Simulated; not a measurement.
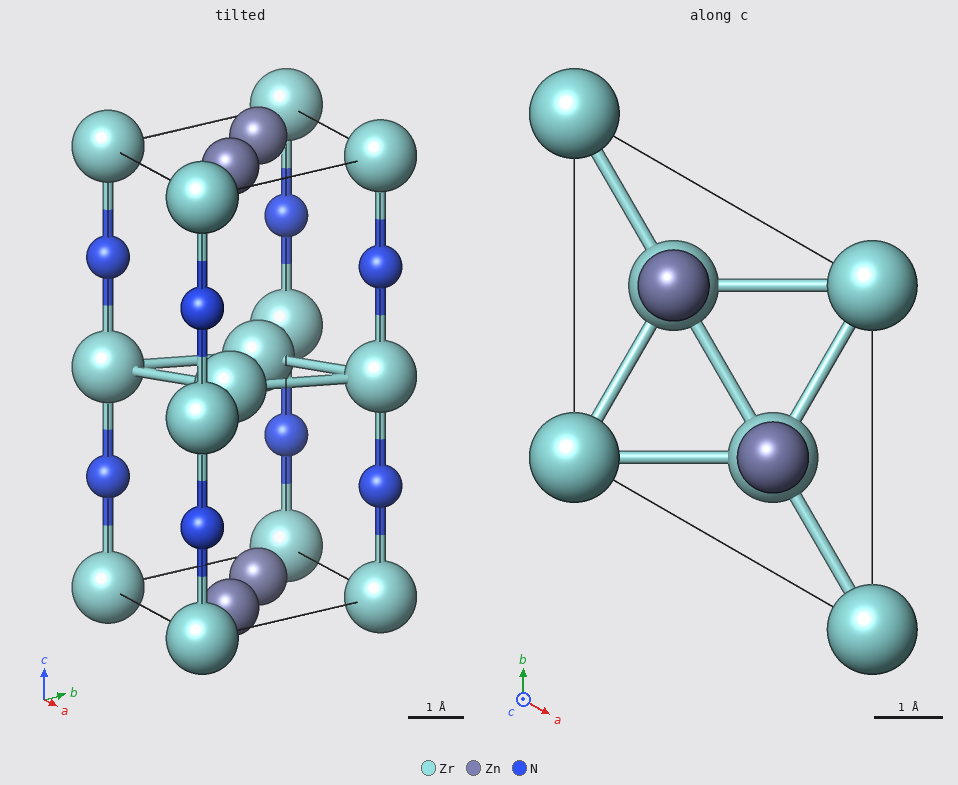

Ball-and-stick drawing of the structure, looking slightly off an axis and along the c axis. The edges of the conventional unit cell are marked. Cell: a = 5.10 Å, b = 5.10 Å, c = 8.29 Å, α = 90.00°, β = 90.00°, γ = 120.00°.

Its origin is a random cell made by a generator, so it need not be a real form of the compound. Earlier steps of the study, as a rule a relaxation of our own, may have changed the cell and positions, so they can lie some per cent off the listed ones. A calculation with the program used it as input.

Caption:

Answer. The structure is one of Zr2ZnN. The lattice is primitive hexagonal and the space group P6/mmm (No. 191). The cell comprises 2 formula units: 4 Zr, 2 Zn, 2 N. N is linked to two Zr in a linear arrangement at about 2.1 Å. Zr takes three kinds of site: 2d with six Zr at about 2.9 Å; 1a with two N in a linear arrangement at about 2.1 Å; 1b with six Zr and two N (about 2.9 Å to Zr, 2.1 Å to N). Not all metal-metal contacts are counted. The bonds build a three-dimensional framework; Zn atoms get no bond from the drawing's distance rule.

Method used: DFT PBE, scalar-relativistic, plane waves, PAW. It ran with an energy cutoff of 420 eV, a 12×12×6 k-point grid, Gaussian smearing of 0.1 eV, no spin polarisation.

How large a gap does the method give, if there is one?

Answer. A metal: bands cross the Fermi level.

What charge does Bader's analysis assign to each element?

Answer. Zr +0.34 to +1.72 e; Zn -0.28 e; N -1.43 e.

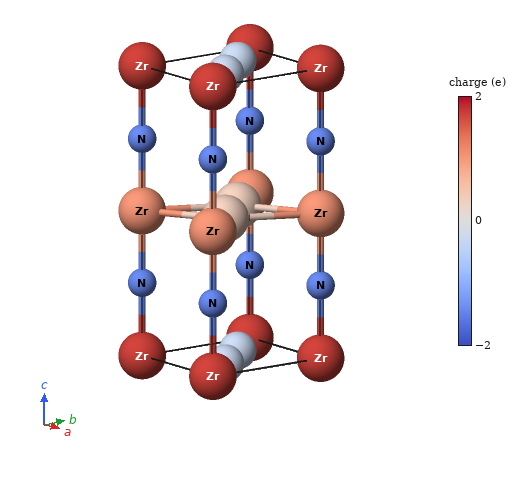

The atoms coloured by those charges. The run's cell of 8 atoms is drawn.

Does the calculation find this structure at rest?

Answer. Yes. All forces vanish to within 0.01 eV/Å. The pressure is 0.0 GPa, close to zero.

The PBE single point behind this (8 atoms in its input) took 7 min of wall time on one thread of Intel Xeon at 2.5 GHz (Skylake/Cascade Lake), with a peak memory of 1.2 GiB. The command was `dft run input.yaml --threads 1 --pin off --max-ram 2560MiB --backend cpu --events-out ev --progress --plain --runs-dir out`. The host was shared, so the time is rough. The program was a development build.
